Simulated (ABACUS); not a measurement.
**Run report: NaLaMnMoO₆, band-structure run (part 1 of 2)**

System: NaLaMnMoO₆ (P1, 10 atoms in the cell).
Method: Kohn-Sham DFT of a periodic cell, r2SCAN, SG15 ONCV 1.2 PBE, spin-polarised (ABACUS 3.10.1).

The structure was built on a prototype by a generator; it need not be a known phase. It belongs to a series of runs on one base structure; here: bands on the converged density.

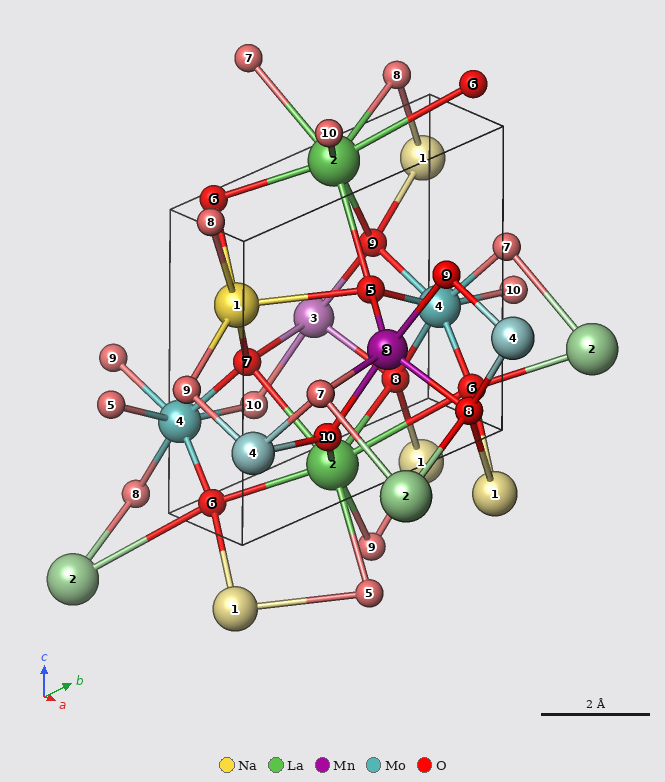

**Figure 1.** The structure (ball-and-stick view of the cell of the calculation, seen slightly off an axis; neighbours outside the cell are drawn fainter; atoms are numbered from 1 in the order of the input). An atom can appear more than once, as a periodic image.

Key numbers

```tsv
quantity	value
outcome	converged
space group (tolerance 0.01 Å)	P1 (1)
electrons treated	85
Fermi energy	9.947 eV
gap on the band path	0.52 eV
net moment of the cell	5.00 μB
integrated absolute moment	5.05 μB
hardware	4 threads of AMD EPYC (Zen 3), 24 GiB of memory available, shared host
wall time	17 s (CPU time 69 s)
peak memory	1.1 GiB
```

Remarks

Points of doubt noted for this run: home made orbitals.

Input file
```
INPUT_PARAMETERS
suffix              NaLaMnMoO6
calculation         nscf
basis_type          lcao
pseudo_dir          ./
orbital_dir         ./
symmetry            -1
dft_functional      MGGA_X_R2SCAN+MGGA_C_R2SCAN
ecutwfc             111.0
pseudo_rcut         7
nspin               2
nbands              61
ks_solver           genelpa
smearing_method     fd
smearing_sigma      0.00367493
scf_thr             1e-07
scf_nmax            100
mixing_type         broyden
mixing_beta         0.4
mixing_tau          1
init_chg            file
out_band            1
```

File STRU
```
ATOMIC_SPECIES
Na 22.9898 Na_ONCV_PBE-1.2.upf
La 138.9055 La_ONCV_PBE-1.2.upf
Mn 54.9380 Mn_ONCV_PBE-1.2.upf
Mo 95.9500 Mo_ONCV_PBE-1.2.upf
O 15.9990 O_ONCV_PBE-1.2.upf

NUMERICAL_ORBITAL
Na_confined-atom_9au_3s2p1d.orb
La_confined-atom_8au_3s2p2d1f.orb
Mn_confined-atom_7au_3s2p2d1f.orb
Mo_confined-atom_7au_3s2p2d1f.orb
O_confined-atom_6au_2s2p1d.orb

LATTICE_CONSTANT
1.8897261246

LATTICE_VECTORS
5.4321200000 -0.0113000000 -0.0003400000
2.4436500000 4.9348400000 -0.0185500000
0.1094000000 2.6847100000 5.0456200000

ATOMIC_POSITIONS
Direct

Na
0.0
1
0.6974000000 0.0597200000 0.7363800000 1 1 1 mag 0

La
0.0
1
0.4107200000 0.5141200000 0.0099400000 1 1 1 mag 0

Mn
0.0
1
0.9214700000 0.5786600000 0.4165500000 1 1 1 mag 4

Mo
0.0
1
0.2163300000 0.9787000000 0.3333700000 1 1 1 mag 1

O
0.0
6
0.5686900000 0.6137500000 0.5639100000 1 1 1 mag 0
0.4099500000 0.0511400000 0.0576400000 1 1 1 mag 0
0.3123600000 0.2107000000 0.4513500000 1 1 1 mag 0
0.0428800000 0.8604700000 0.1214000000 1 1 1 mag 0
0.0583600000 0.7664600000 0.6063300000 1 1 1 mag 0
0.8618300000 0.3662800000 0.2031300000 1 1 1 mag 0
```

File KPT
```
K_POINTS
11
Line
0.50000000 0.00000000 0.00000000 6 // X
0.00000000 0.00000000 0.00000000 6 // G
0.00000000 0.00000000 -0.50000000 1 // Y
0.50000000 0.00000000 -0.50000000 6 // L
0.00000000 0.00000000 0.00000000 6 // G
0.00000000 0.50000000 0.50000000 1 // Z
0.50000000 0.50000000 0.50000000 6 // N
0.00000000 0.00000000 0.00000000 6 // G
0.00000000 0.50000000 0.00000000 1 // M
0.50000000 0.50000000 0.00000000 6 // R
0.00000000 0.00000000 0.00000000 1 // G
```

Launched with:
```bash
OMP_NUM_THREADS=1 mpirun -np 4 abacus > log
```

Log
```
ABACUS v3.10.1

               Atomic-orbital Based Ab-initio Computation at UStc

 ------------------------------------------------------------------------------------

 READING GENERAL INFORMATION
                           global_out_dir = OUT.NaLaMnMoO6/
                           global_in_card = INPUT
                               pseudo_dir = ./
                              orbital_dir = ./
                                    DSIZE = 4
                                    GSIZE = 1

 READING UNITCELL INFORMATION
                                    ntype = 5
                  lattice constant (Bohr) = 1.88973
              lattice constant (Angstrom) = 1

 READING ATOM TYPE 1
                               atom label = Na
                      L=0, number of zeta = 3
                      L=1, number of zeta = 2
                      L=2, number of zeta = 1
             number of atom for this type = 1
               magnetization of element 1 = 0

 READING ATOM TYPE 2
                               atom label = La
                      L=0, number of zeta = 3
                      L=1, number of zeta = 2
                      L=2, number of zeta = 2
                      L=3, number of zeta = 1
             number of atom for this type = 1
               magnetization of element 2 = 0

 READING ATOM TYPE 3
                               atom label = Mn
                      L=0, number of zeta = 3
                      L=1, number of zeta = 2
                      L=2, number of zeta = 2
                      L=3, number of zeta = 1
             number of atom for this type = 1
               magnetization of element 3 = 4

 READING ATOM TYPE 4
                               atom label = Mo
                      L=0, number of zeta = 3
                      L=1, number of zeta = 2
                      L=2, number of zeta = 2
                      L=3, number of zeta = 1
             number of atom for this type = 1
               magnetization of element 4 = 1

 READING ATOM TYPE 5
                               atom label = O
                      L=0, number of zeta = 2
                      L=1, number of zeta = 2
                      L=2, number of zeta = 1
             number of atom for this type = 6
               magnetization of element 5 = 0

                        TOTAL ATOM NUMBER = 10
DIRECT COORDINATES
    atom                   x                   y                   z     mag                  vx                  vy                  vz
taud_Na1            0.6974000000        0.0597200000        0.7363800000  0.0000        0.0000000000        0.0000000000        0.0000000000
taud_La1            0.4107200000        0.5141200000        0.0099400000  0.0000        0.0000000000        0.0000000000        0.0000000000
taud_Mn1            0.9214700000        0.5786600000        0.4165500000  4.0000        0.0000000000        0.0000000000        0.0000000000
taud_Mo1            0.2163300000        0.9787000000        0.3333700000  1.0000        0.0000000000        0.0000000000        0.0000000000
taud_O1            0.5686900000        0.6137500000        0.5639100000  0.0000        0.0000000000        0.0000000000        0.0000000000
taud_O2            0.4099500000        0.0511400000        0.0576400000  0.0000        0.0000000000        0.0000000000        0.0000000000
taud_O3            0.3123600000        0.2107000000        0.4513500000  0.0000        0.0000000000        0.0000000000        0.0000000000
taud_O4            0.0428800000        0.8604700000        0.1214000000  0.0000        0.0000000000        0.0000000000        0.0000000000
taud_O5            0.0583600000        0.7664600000        0.6063300000  0.0000        0.0000000000        0.0000000000        0.0000000000
taud_O6            0.8618300000        0.3662800000        0.2031300000  0.0000        0.0000000000        0.0000000000        0.0000000000

                          Volume (Bohr^3) = 915.506
                             Volume (A^3) = 135.664

 Lattice vectors: (Cartesian coordinate: in unit of a_0)
             +5.43212             -0.0113            -0.00034
             +2.44365            +4.93484            -0.01855
              +0.1094            +2.68471            +5.04562
 Reciprocal vectors: (Cartesian coordinate: in unit of 2 pi/a_0)
            +0.183904          -0.0908993          +0.0443789
         +0.000413542           +0.202032           -0.107508
         +1.39128e-05        +0.000736636           +0.197799
 The esolver type has been set to : ksdft_lcao

                PAO radial cut off (Bohr) = 7

 Read in pseudopotential file is Na_ONCV_PBE-1.2.upf
                     pseudopotential type = NC
          exchange-correlation functional = PBE
                 nonlocal core correction = 0
                        valence electrons = 9
                                     lmax = 1
                           number of zeta = 0
                     number of projectors = 4
                           L of projector = 0
                           L of projector = 0
                           L of projector = 1
                           L of projector = 1
 XC functional updated to : MGGA_X_R2SCAN+MGGA_C_R2SCAN
          exchange-correlation functional = MGGA_X_R2SCAN+MGGA_C_R2SCAN
                PAO radial cut off (Bohr) = 7

 Read in pseudopotential file is La_ONCV_PBE-1.2.upf
                     pseudopotential type = NC
          exchange-correlation functional = PBE
                 nonlocal core correction = 0
                        valence electrons = 11
                                     lmax = 3
                           number of zeta = 0
                     number of projectors = 8
                           L of projector = 0
                           L of projector = 0
                           L of projector = 1
                           L of projector = 1
                           L of projector = 2
                           L of projector = 2
                           L of projector = 3
                           L of projector = 3
 XC functional updated to : MGGA_X_R2SCAN+MGGA_C_R2SCAN
          exchange-correlation functional = MGGA_X_R2SCAN+MGGA_C_R2SCAN
                PAO radial cut off (Bohr) = 7

 Read in pseudopotential file is Mn_ONCV_PBE-1.2.upf
                     pseudopotential type = NC
          exchange-correlation functional = PBE
                 nonlocal core correction = 0
                        valence electrons = 15
                                     lmax = 2
                           number of zeta = 0
                     number of projectors = 6
                           L of projector = 0
                           L of projector = 0
                           L of projector = 1
                           L of projector = 1
                           L of projector = 2
                           L of projector = 2
 XC functional updated to : MGGA_X_R2SCAN+MGGA_C_R2SCAN
          exchange-correlation functional = MGGA_X_R2SCAN+MGGA_C_R2SCAN
                PAO radial cut off (Bohr) = 7

 Read in pseudopotential file is Mo_ONCV_PBE-1.2.upf
                     pseudopotential type = NC
          exchange-correlation functional = PBE
                 nonlocal core correction = 0
                        valence electrons = 14
                                     lmax = 2
                           number of zeta = 0
                     number of projectors = 6
                           L of projector = 0
                           L of projector = 0
                           L of projector = 1
                           L of projector = 1
                           L of projector = 2
                           L of projector = 2
 XC functional updated to : MGGA_X_R2SCAN+MGGA_C_R2SCAN
          exchange-correlation functional = MGGA_X_R2SCAN+MGGA_C_R2SCAN
                PAO radial cut off (Bohr) = 7

 Read in pseudopotential file is O_ONCV_PBE-1.2.upf
                     pseudopotential type = NC
          exchange-correlation functional = PBE
                 nonlocal core correction = 0
                        valence electrons = 6
                                     lmax = 1
                           number of zeta = 0
                     number of projectors = 4
                           L of projector = 0
                           L of projector = 0
                           L of projector = 1
                           L of projector = 1
 XC functional updated to : MGGA_X_R2SCAN+MGGA_C_R2SCAN
          exchange-correlation functional = MGGA_X_R2SCAN+MGGA_C_R2SCAN
     initial pseudo atomic orbital number = 0
 The readin total magnetization is 5

 SETUP THE ELECTRONS NUMBER
            electron number of element Na = 9
      total electron number of element Na = 9
            electron number of element La = 11
      total electron number of element La = 11
            electron number of element Mn = 15
      total electron number of element Mn = 15
            electron number of element Mo = 14
      total electron number of element Mo = 14
             electron number of element O = 6
       total electron number of element O = 36
            AUTOSET number of electrons:  = 85
                           occupied bands = 43
                                   NLOCAL = 170
                                   NBANDS = 61
                                   NBANDS = 61
                                   NLOCAL = 170

%%%%%%%%%%%%%%%%%%%%%%%%%%%%%%%%%%%%%%%%%%%%%%%%%%%%%%%%%%%%%%%%%%%%%%%%%%%%%%%%%%%%%%%%%%%%%%%%%%%%%%%%%%
 Warning: the number of valence electrons in pseudopotential > 1 for Na: [Ne] 3s1
 Warning: the number of valence electrons in pseudopotential > 3 for La: [Xe] 5d1 6s2
 Warning: the number of valence electrons in pseudopotential > 7 for Mn: [Ar] 3d5 4s2
 Warning: the number of valence electrons in pseudopotential > 6 for Mo: [Kr] 4d5 5s1
 Pseudopotentials with additional electrons can yield (more) accurate outcomes, but may be less efficient.
 If you're confident that your chosen pseudopotential is appropriate, you can safely ignore this warning.
%%%%%%%%%%%%%%%%%%%%%%%%%%%%%%%%%%%%%%%%%%%%%%%%%%%%%%%%%%%%%%%%%%%%%%%%%%%%%%%%%%%%%%%%%%%%%%%%%%%%%%%%%%

 SETUP THE PLANE WAVE BASIS
 energy cutoff for charge/potential (unit:Ry) = 444
            fft grid for charge/potential = [ 72, 72, 75 ]
                        fft grid division = [ 4, 4, 5 ]
        big fft grid for charge/potential = [ 18, 18, 15 ]
                                     nbxx = 1296
                                     nrxx = 103680

 SETUP PLANE WAVES FOR CHARGE/POTENTIAL
                    number of plane waves = 144669
                         number of sticks = 3379

 PARALLEL PW FOR CHARGE/POTENTIAL
     PROC   COLUMNS(POT)             PW
        1            845          36168
        2            844          36166
        3            845          36168
        4            845          36167
 --------------- sum -------------------
        4           3379         144669
                            number of |g| = 31941
                                  max |g| = 40.1622
                                  min |g| = 0

----------- Double Check Mixing Parameters Begin ------------
mixing_type: broyden
mixing_beta: 0.4
mixing_gg0: 1
mixing_gg0_min: 0.1
mixing_beta_mag: 1.6
mixing_gg0_mag: 0
mixing_ndim: 8
----------- Double Check Mixing Parameters End ------------

 SETUP K-POINTS
                                    nspin = 2
                                   nkstot = 46
K-POINTS DIRECT COORDINATES
 KPOINTS    DIRECT_X    DIRECT_Y    DIRECT_Z  WEIGHT
       1  0.50000000  0.00000000  0.00000000  1.0000
       2  0.41666667  0.00000000  0.00000000  1.0000
       3  0.33333333  0.00000000  0.00000000  1.0000
       4  0.25000000  0.00000000  0.00000000  1.0000
       5  0.16666667  0.00000000  0.00000000  1.0000
       6  0.08333333  0.00000000  0.00000000  1.0000
       7  0.00000000  0.00000000  0.00000000  1.0000
       8  0.00000000  0.00000000 -0.08333333  1.0000
       9  0.00000000  0.00000000 -0.16666667  1.0000
      10  0.00000000  0.00000000 -0.25000000  1.0000
      11  0.00000000  0.00000000 -0.33333333  1.0000
      12  0.00000000  0.00000000 -0.41666667  1.0000
      13  0.00000000  0.00000000 -0.50000000  1.0000
      14  0.50000000  0.00000000 -0.50000000  1.0000
      15  0.41666667  0.00000000 -0.41666667  1.0000
      16  0.33333333  0.00000000 -0.33333333  1.0000
      17  0.25000000  0.00000000 -0.25000000  1.0000
      18  0.16666667  0.00000000 -0.16666667  1.0000
      19  0.08333333  0.00000000 -0.08333333  1.0000
      20  0.00000000  0.00000000  0.00000000  1.0000
      21  0.00000000  0.08333333  0.08333333  1.0000
      22  0.00000000  0.16666667  0.16666667  1.0000
      23  0.00000000  0.25000000  0.25000000  1.0000
      24  0.00000000  0.33333333  0.33333333  1.0000
      25  0.00000000  0.41666667  0.41666667  1.0000
      26  0.00000000  0.50000000  0.50000000  1.0000
      27  0.50000000  0.50000000  0.50000000  1.0000
      28  0.41666667  0.41666667  0.41666667  1.0000
      29  0.33333333  0.33333333  0.33333333  1.0000
      30  0.25000000  0.25000000  0.25000000  1.0000
[... 16 further k points ...]

           k-point number in this process = 46
       minimum distributed K point number = 46
                             nks(nspin=2) = 92
                          nkstot(nspin=2) = 92

[... K-POINTS CARTESIAN COORDINATES: 92 rows ...]

[... K-POINTS DIRECT COORDINATES: 92 rows ...]

 SETUP PLANE WAVES FOR WAVE FUNCTIONS
     energy cutoff for wavefunc (unit:Ry) = 111
              fft grid for wave functions = [ 72, 72, 75 ]
                    number of plane waves = 20349
                         number of sticks = 915

 PARALLEL PW FOR WAVE FUNCTIONS
     PROC   COLUMNS(POT)             PW
        1            229           5088
        2            229           5088
        3            228           5086
        4            229           5087
 --------------- sum -------------------
        4            915          20349

 SET NONLOCAL PSEUDOPOTENTIAL PROJECTORS
 SET NONLOCAL PSEUDOPOTENTIAL PROJECTORS
 SET NONLOCAL PSEUDOPOTENTIAL PROJECTORS
 SET NONLOCAL PSEUDOPOTENTIAL PROJECTORS
 SET NONLOCAL PSEUDOPOTENTIAL PROJECTORS
 max number of nonlocal projetors among all species is 8

 -------------------------------------------
 NONSELF-CONSISTENT
 -------------------------------------------

 SETUP SEARCHING RADIUS FOR PROGRAM TO SEARCH ADJACENT ATOMS
                  longest orb rcut (Bohr) = 9
   longest nonlocal projector rcut (Bohr) = 2.98
                     search radius (Bohr) = 24
              searching radius is (Bohr)) = 24
         searching radius unit is (Bohr)) = 1.89
                         PeriodicBoundary = 1
                        Radius(unit:lat0) = 12.7
                                   glayer = [ 4, 4, 4 ]
                             glayer_minus = [ 3, 3, 3 ]

Find the coordinate range of the input atom(unit:lat0).
                                  min_tau = [ -21.7, -22.5, -15.2 ]
                                  max_tau = [ 30.4, 28.6, 18.9 ]
                                BoxNumber = [ 7, 7, 7 ]

 SETUP EXTENDED REAL SPACE GRID FOR GRID INTEGRATION
                          real space grid = [ 72, 72, 75 ]
                 big cell numbers in grid = [ 18, 18, 15 ]
             meshcell numbers in big cell = [ 4, 4, 5 ]
                        extended fft grid = [ 18, 20, 15 ]
                dimension of extened grid = [ 55, 59, 46 ]
                            UnitCellTotal = 80
              Atom number in sub-FFT-grid = 10
    Local orbitals number in sub-FFT-grid = 170
                                ParaV.nnr = 143563
```
